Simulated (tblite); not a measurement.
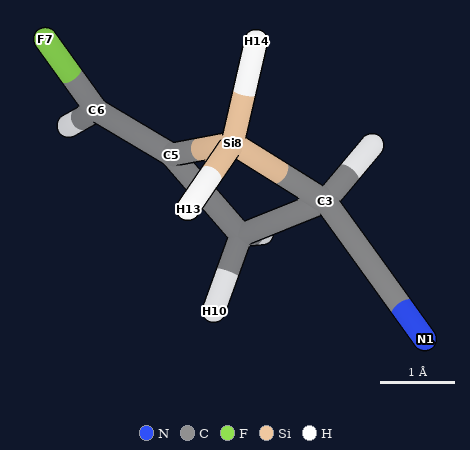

Fig. 1: The starting structure (stick view, seen at a tilt; atoms are numbered from 1 in the order of the input). Bond lengths as drawn: C–C 1.33 to 1.57 Å, C–F 1.35 Å, C–H 1.08 to 1.11 Å, C–N 1.18 Å, C–Si 1.87 to 1.90 Å and H–Si 1.48 to 1.49 Å.

Run report: C5H6FNSi, geometry relaxation

The run: geometry relaxation of C5H6FNSi. Method and program: GFN2-xTB geometry optimisation, gas phase (tblite 0.8.0).

It belongs to a series of runs on one base structure; here: constitutional isomer.

### What the program printed
```
step      E/eV     max force
  0    -627.20033    3.550
  1    -626.95391   12.158
  2    -627.35145    0.973
  3    -627.38141    0.735
  4    -627.42139    0.530
  5    -627.43881    0.284
  6    -627.44488    0.196
  7    -627.45229    0.240
  8    -627.45791    0.238
  9    -627.46294    0.181
 10    -627.46657    0.170
 11    -627.47006    0.156
 12    -627.47385    0.210
 13    -627.47770    0.216
 14    -627.48065    0.120
 15    -627.48268    0.117
 16    -627.48446    0.122
 17    -627.48653    0.186
 18    -627.48883    0.169
 19    -627.49113    0.134
 20    -627.49342    0.128
 21    -627.49573    0.178
 22    -627.49790    0.210
 23    -627.49960    0.146
 24    -627.50061    0.070
 25    -627.50127    0.073
 26    -627.50196    0.080
 27    -627.50278    0.086
 28    -627.50362    0.067
 29    -627.50434    0.070
 30    -627.50493    0.075
 31    -627.50557    0.080
 32    -627.50639    0.075
 33    -627.50728    0.078
 34    -627.50795    0.067
 35    -627.50841    0.056
 36    -627.50889    0.064
 37    -627.50964    0.089
 38    -627.51082    0.112
 39    -627.51231    0.106
 40    -627.51380    0.095
 41    -627.51516    0.091
 42    -627.51661    0.098
 43    -627.51806    0.096
 44    -627.51897    0.073
 45    -627.51943    0.057
 46    -627.51975    0.128
 47    -627.52020    0.087
 48    -627.52085    0.087
 49    -627.52217    0.090
 50    -627.52292    0.091
 51    -627.52430    0.102
 52    -627.52563    0.098
 53    -627.52683    0.095
 54    -627.52771    0.073
 55    -627.52846    0.064
 56    -627.52916    0.086
 57    -627.52988    0.105
 58    -627.53051    0.139
 59    -627.53091    0.081
 60    -627.53136    0.056
 61    -627.53167    0.043
 62    -627.53187    0.043
 63    -627.53205    0.030
 64    -627.53220    0.030
 65    -627.53235    0.040
 66    -627.53250    0.050
 67    -627.53265    0.053
 68    -627.53277    0.036
 69    -627.53289    0.032
 70    -627.53300    0.028
 71    -627.53310    0.029
 72    -627.53317    0.034
 73    -627.53322    0.018
 74    -627.53324    0.020
 75    -627.53327    0.016
 76    -627.53332    0.028
 77    -627.53336    0.032
 78    -627.53339    0.029
 79    -627.53342    0.017
 80    -627.53344    0.012
 81    -627.53346    0.015
 82    -627.53348    0.012
 83    -627.53348    0.009
```

### Trajectory as extended XYZ (Å, eV, eV/Å), 8 of the 84 frames kept, from step=0 to step=83
```
14
Properties=species:S:1:pos:R:3:forces:R:3 step=0 energy=-627.20033
N     3.4572   -0.9764    0.4013   -3.2530   0.9530  -1.0560
C     2.3800   -0.6952    0.0190    3.1840  -1.3540   0.7230
C     1.0779   -0.3741   -0.4436    0.3670  -0.6550   0.5090
C    -0.1180   -1.0893    0.2851   -0.2430  -0.0700  -0.5790
C    -0.9894    0.1657    0.2817   -0.8920  -0.2930   0.7640
C    -2.3100    0.3409    0.3046    0.7990  -0.5660   0.0800
F    -2.8645    1.5665    0.2795    0.1110  -0.0620  -0.0240
Si    0.4865    1.3103    0.2049   -0.3290   1.5400  -0.0400
H     0.9861   -0.4291   -1.5382    0.1520  -0.2290   0.3880
H     0.1165   -1.4810    1.3019   -0.0020   0.6230  -0.6330
H    -0.5107   -1.9543   -0.2752    0.0150   0.3750   0.0680
H    -3.0549   -0.4436    0.3571   -0.0660   0.0350  -0.0900
H     0.9536    1.6938    1.5608   -0.0310  -0.0820  -0.5170
H     0.3892    2.3655   -0.8356    0.1890  -0.2150   0.4060
14
Properties=species:S:1:pos:R:3:forces:R:3 step=12 energy=-627.47385
N     3.4410   -1.0059    0.3911    0.0880  -0.0530   0.1050
C     2.3790   -0.7583    0.0411   -0.1080  -0.0380  -0.1180
C     1.0844   -0.3843   -0.4047    0.0680   0.1980   0.0120
C    -0.1299   -1.0692    0.2616   -0.0580   0.0340  -0.0580
C    -1.0017    0.1568    0.3553   -0.0800   0.0520   0.0640
C    -2.3149    0.2836    0.3315    0.0730   0.0240  -0.0260
F    -2.8620    1.5201    0.3144   -0.0830  -0.0790   0.0380
Si    0.4410    1.3669    0.1837    0.0110  -0.0890  -0.0060
H     1.0448   -0.4785   -1.4935    0.0160  -0.0260   0.0610
H     0.1389   -1.4313    1.2560   -0.0660  -0.0510  -0.0430
H    -0.5586   -1.8847   -0.3168   -0.0060  -0.0890   0.0140
H    -3.0779   -0.4875    0.3157    0.1150   0.0270   0.0160
H     0.9872    1.7480    1.4815    0.0380   0.0550  -0.0140
H     0.4282    2.4239   -0.8138   -0.0090   0.0340  -0.0450
14
Properties=species:S:1:pos:R:3:forces:R:3 step=24 energy=-627.50061
N     3.3949   -1.1061    0.4631   -0.0330  -0.0300   0.0260
C     2.3616   -0.8009    0.0721    0.0560   0.0280   0.0120
C     1.0956   -0.3622   -0.3962    0.0260   0.0370  -0.0130
C    -0.1452   -1.0368    0.2331    0.0360  -0.0160  -0.0190
C    -0.9883    0.2053    0.3617    0.0020  -0.0170   0.0360
C    -2.3040    0.2713    0.3564   -0.0440   0.0020  -0.0240
F    -2.9607    1.4452    0.3935    0.0010   0.0530   0.0160
Si    0.4680    1.3968    0.1731    0.0000   0.0370  -0.0030
H     1.0735   -0.4606   -1.4834    0.0350   0.0150  -0.0180
H     0.0889   -1.4488    1.2163    0.0150  -0.0040  -0.0020
H    -0.5788   -1.8298   -0.3746   -0.0370  -0.0080  -0.0200
H    -2.9873   -0.5664    0.3144   -0.0430  -0.0350   0.0430
H     1.0644    1.8572    1.4228   -0.0110  -0.0270   0.0020
H     0.4166    2.4352   -0.8491   -0.0040  -0.0350  -0.0360
14
Properties=species:S:1:pos:R:3:forces:R:3 step=36 energy=-627.50889
N     3.3510   -1.1629    0.5358    0.0060   0.0030   0.0310
C     2.3517   -0.8035    0.1052    0.0410   0.0220  -0.0040
C     1.1110   -0.3367   -0.4031   -0.0060  -0.0450  -0.0040
C    -0.1365   -1.0256    0.2009   -0.0390   0.0020  -0.0050
C    -0.9887    0.2096    0.3605   -0.0190  -0.0100  -0.0090
C    -2.3067    0.2657    0.3898    0.0140  -0.0010  -0.0320
F    -2.9719    1.4368    0.4395    0.0510  -0.0130   0.0360
Si    0.4610    1.4114    0.1575   -0.0330  -0.0380  -0.0010
H     1.1292   -0.4231   -1.4913   -0.0100  -0.0270  -0.0100
H     0.1028   -1.4649    1.1720   -0.0280   0.0050  -0.0180
H    -0.5766   -1.8018   -0.4252    0.0170   0.0080  -0.0190
H    -2.9885   -0.5771    0.3687    0.0230   0.0220   0.0290
H     1.0624    1.8706    1.4036   -0.0170   0.0380  -0.0030
H     0.3993    2.4010   -0.9108    0.0000   0.0330   0.0100
14
Properties=species:S:1:pos:R:3:forces:R:3 step=47 energy=-627.52020
N     3.2810   -1.2009    0.7001    0.0050   0.0540  -0.0210
C     2.3407   -0.8070    0.1761    0.0290  -0.0090   0.0410
C     1.1411   -0.3325   -0.4192    0.0040   0.0030   0.0040
C    -0.1304   -1.0343    0.1161   -0.0840   0.0120   0.0180
C    -0.9827    0.1942    0.3113   -0.0320   0.0130   0.0250
C    -2.2918    0.2605    0.4608    0.0000   0.0190  -0.0150
F    -2.9222    1.4473    0.5820    0.0150  -0.0600   0.0120
Si    0.4488    1.4164    0.1029   -0.0250  -0.0360   0.0140
H     1.2239   -0.4267   -1.5033    0.0240  -0.0030  -0.0120
H     0.0686   -1.5219    1.0726   -0.0050  -0.0190  -0.0140
H    -0.5515   -1.7757   -0.5623   -0.0080   0.0060  -0.0190
H    -2.9906   -0.5687    0.4991    0.0540   0.0530   0.0000
H     0.9956    1.9547    1.3437    0.0110  -0.0220  -0.0140
H     0.3688    2.3941   -0.9767    0.0120  -0.0120  -0.0180
14
Properties=species:S:1:pos:R:3:forces:R:3 step=59 energy=-627.53091
N     3.2466   -1.1157    0.8646   -0.0220   0.0170   0.0050
C     2.3169   -0.7814    0.2836   -0.0140  -0.0180   0.0310
C     1.1565   -0.3468   -0.4136   -0.0060  -0.0070  -0.0180
C    -0.1617   -1.0391    0.0191    0.0600  -0.0180  -0.0110
C    -0.9857    0.1962    0.2848    0.0730  -0.0280   0.0220
C    -2.2754    0.2632    0.5487    0.0080  -0.0080   0.0010
F    -2.8871    1.4432    0.7635   -0.0290   0.0020  -0.0070
Si    0.4483    1.4074    0.0498   -0.0350   0.0280   0.0020
H     1.3465   -0.4620   -1.4810   -0.0080   0.0130  -0.0560
H    -0.0178   -1.6320    0.9232   -0.0300  -0.0070   0.0330
H    -0.5800   -1.6900   -0.7482   -0.0050   0.0020  -0.0150
H    -2.9648   -0.5690    0.6217   -0.0170   0.0190   0.0100
H     0.9864    1.9983    1.2683    0.0160   0.0020  -0.0040
H     0.3706    2.3272   -1.0815    0.0090   0.0030   0.0070
14
Properties=species:S:1:pos:R:3:forces:R:3 step=71 energy=-627.53310
N     3.1905   -1.0967    0.9613    0.0120  -0.0030   0.0090
C     2.2928   -0.7738    0.3266   -0.0270   0.0100  -0.0040
C     1.1629   -0.3470   -0.4236    0.0040  -0.0010  -0.0080
C    -0.1632   -1.0439   -0.0243    0.0020   0.0000  -0.0030
C    -0.9786    0.1887    0.2812    0.0080  -0.0150  -0.0010
C    -2.2585    0.2559    0.5914   -0.0120   0.0050  -0.0090
F    -2.8619    1.4366    0.8290   -0.0020  -0.0080   0.0060
Si    0.4436    1.4086    0.0268    0.0090  -0.0110   0.0000
H     1.3896   -0.4604   -1.4852    0.0020  -0.0140   0.0090
H    -0.0430   -1.6794    0.8553    0.0070   0.0110  -0.0140
H    -0.5819   -1.6520   -0.8269   -0.0030   0.0080   0.0140
H    -2.9502   -0.5724    0.6860    0.0040   0.0060   0.0000
H     0.9917    2.0280    1.2260    0.0070  -0.0030   0.0100
H     0.3653    2.3074   -1.1204   -0.0100   0.0140  -0.0090
14
Properties=species:S:1:pos:R:3:forces:R:3 step=83 energy=-627.53348
N     3.1692   -1.0879    0.9935    0.0080  -0.0010   0.0050
C     2.2825   -0.7687    0.3415   -0.0070  -0.0010  -0.0020
C     1.1648   -0.3475   -0.4299    0.0010  -0.0010   0.0010
C    -0.1644   -1.0423   -0.0381    0.0000   0.0000   0.0000
C    -0.9754    0.1892    0.2806   -0.0040   0.0020  -0.0030
C    -2.2528    0.2546    0.6020    0.0020  -0.0010  -0.0020
F    -2.8562    1.4324    0.8521    0.0020  -0.0010   0.0020
Si    0.4455    1.4088    0.0177   -0.0010   0.0000  -0.0010
H     1.4069   -0.4720   -1.4864   -0.0010   0.0040   0.0010
H    -0.0457   -1.6888    0.8330   -0.0010  -0.0010   0.0010
H    -0.5876   -1.6380   -0.8472    0.0020   0.0000   0.0020
H    -2.9417   -0.5755    0.6998   -0.0030   0.0000   0.0000
H     1.0013    2.0279    1.2142    0.0030  -0.0030  -0.0040
H     0.3530    2.3074   -1.1295   -0.0010   0.0030   0.0000
```

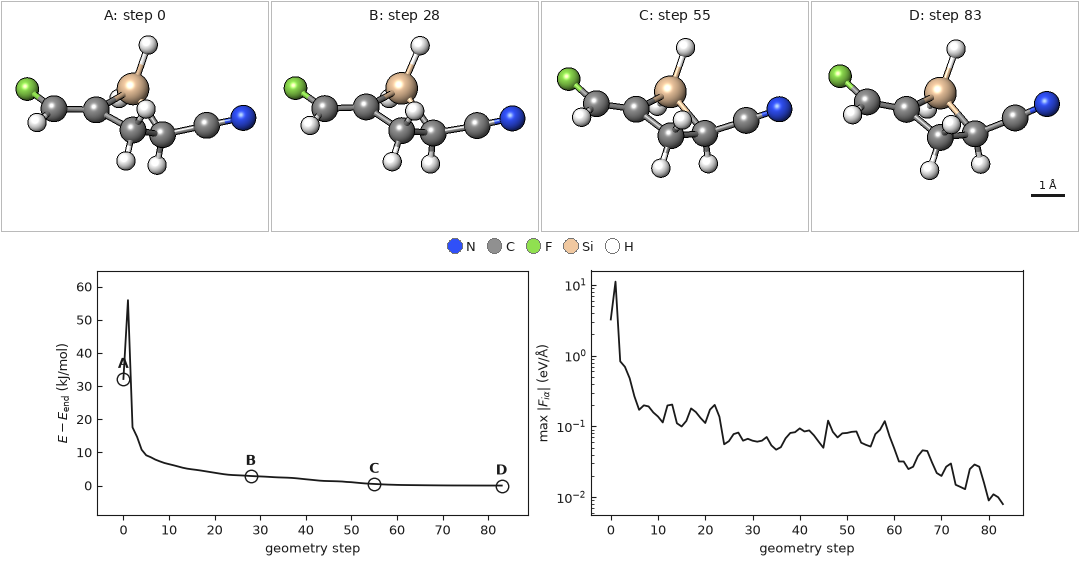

Fig. 2: Frames of the relaxation (ball-and-stick view, seen at a tilt) above the curves, on which the letters mark them (steps are counted from 0).

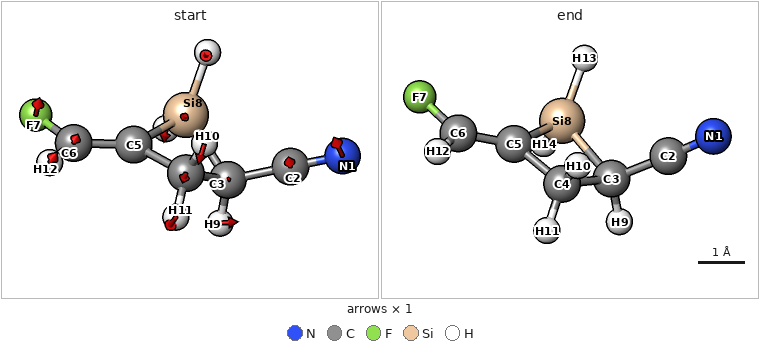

Fig. 3: Before (left) and after (right) the relaxation, at one scale (ball-and-stick view, seen at a tilt). The red arrows give the displacements, at true length. Over 83 geometry steps the energy falls by 32.1 kJ/mol. The largest force component goes from 3.3 to 0.008 eV/Å. The atom that moves furthest after the best rigid fit is N1 (0.67 Å). Largest moves by element: N 0.67 Å, H 0.62 Å, F 0.57 Å, C 0.35 Å, Si 0.24 Å. Among the contacts that change: C3–Si8 1.899 → 1.950 Å, N1–C2 1.177 → 1.146 Å, Si8–H13 1.484 → 1.457 Å, Si8–H14 1.485 → 1.460 Å. Among the angles that change: C3–C4–C5 93.4° → 98.5°, C5–Si8–H13 111.7° → 116.5°, C4–C5–C6 132.3° → 127.8°. (Atoms are counted from 1 in the order of the input.)

The run was set up as follows.

### Input
```
{"job": {"kind": "relax", "xc": "GFN2-xTB", "basis": "xTB"}, "charge": 0, "multiplicity": 1}
N      3.457200    -0.976400     0.401300
C      2.380000    -0.695200     0.019000
C      1.077900    -0.374100    -0.443600
C     -0.118000    -1.089300     0.285100
C     -0.989400     0.165700     0.281700
C     -2.310000     0.340900     0.304600
F     -2.864500     1.566500     0.279500
Si     0.486500     1.310300     0.204900
H      0.986100    -0.429100    -1.538200
H      0.116500    -1.481000     1.301900
H     -0.510700    -1.954300    -0.275200
H     -3.054900    -0.443600     0.357100
H      0.953600     1.693800     1.560800
H      0.389200     2.365500    -0.835600
```

The first line tells a small driver script what to run in tblite; the rest is the geometry in Å.

Launched with:
```bash
OMP_NUM_THREADS=1 python <driver script> task.json out
```

### Results in brief

```json
{"quantity": "outcome", "value": "converged"}
{"quantity": "total energy", "value": "−627.5335 eV"}
{"quantity": "hardware", "value": "1 CPU thread, shared host"}
{"quantity": "wall time", "value": "0.87 s"}
{"quantity": "peak memory", "value": "0.18 GiB"}
```

Hardware: one thread of Arm Neoverse N1. The machine was shared with other jobs.
